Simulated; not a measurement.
## Electronic structure of CH₆OSi in real space

```
atom    x (Å)    y (Å)    z (Å)
  Si   0.1598  -0.0506   0.1395
   H   0.6345   0.1040   1.5125
   H   1.5712   0.1618  -0.1609
   H  -0.7900   1.0240  -0.3220
   O  -0.3377  -1.6148  -0.2834
   C  -1.4831  -2.2519   0.2726
   H  -1.3934  -2.3727   1.3775
   H  -2.4251  -1.6975   0.0601
   H  -1.5623  -3.2586  -0.1813
```

Not at a stationary point (largest force 1.8 eV/Å).

Computed with RKS PBE/cc-pVDZ.

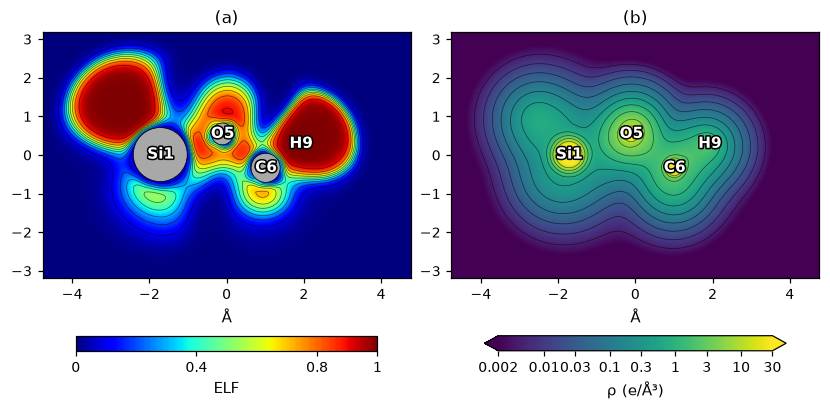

Figure 1. (a) ELF; (b) electron density on the plane of atoms Si1, O5 and C6. Grey discs cover the atomic cores in the ELF map.

Q: What do the fields say about this system?

A: The section cuts through Si, O, C and H sites.
C–O (1.42 Å): ρ is about 1.9 e/Å³ halfway, with its minimum of 1.6 e/Å³ about 0.5 Å from C; the ELF peaks at about 0.85 between the atoms (a polar covalent bond).
Si–O (1.70 Å): the density is about 0.96 e/Å³ at the midpoint; the ELF peaks at about 0.85 between the atoms (a shared but strongly polarised pair).
C–H (1.11 Å): ρ is about 2 e/Å³ halfway; the ELF climbs to about 1 towards the hydrogen, as it does in any bond to H (a covalent bond by its length).
The ELF also peaks beside O5, away from the bonds: lone-pair regions.

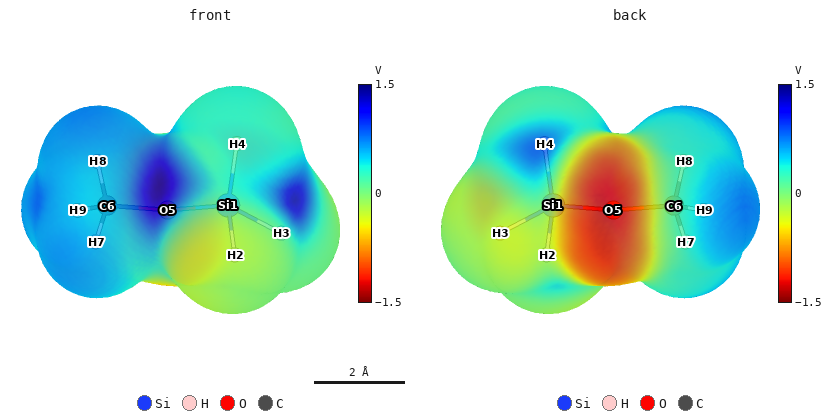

Figure 2. The molecular electrostatic potential painted on the density surface at 0.002 e/bohr³, seen from the front and from behind; red is negative and blue positive.

Q: Describe the electrostatic potential map.

A: The most negative region (about −1.2 V) lies over O5, the most positive (about +1.3 V) over Si1. O5 is a likely acceptor of a hydrogen bond.

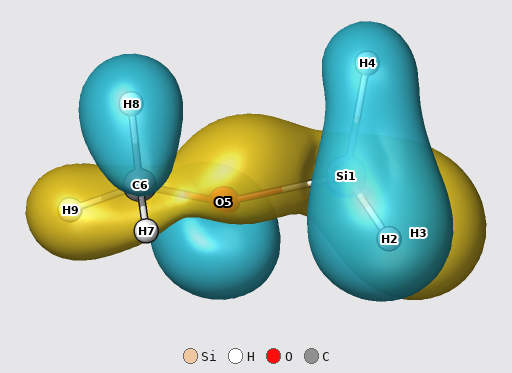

Figure 3. The HOMO−1 at ±0.1 Å⁻³ᐟ² (yellow and cyan are the two phases), seen across its widest extent.

Q: What is the character of this orbital?

A: Its weight (Hirshfeld) is mainly on O5 (about 40 %), Si1 (about 20 %), H3 (about 10 %), H2 (about 10 %) and C6 (about 10 %). Its energy is −6.92 eV.

The PBE/cc-pVDZ relaxation behind this (9 atoms in its input) took 16 s of wall time on one thread of AMD EPYC 7R43 (Zen 3), with a peak memory of 0.13 GiB. The command was `dft run input.yaml --threads 1 --pin off --max-ram 2048MiB --backend cpu --events-out ev --progress --plain --runs-dir out`. The host was shared, so the time is rough. The program was a development build.
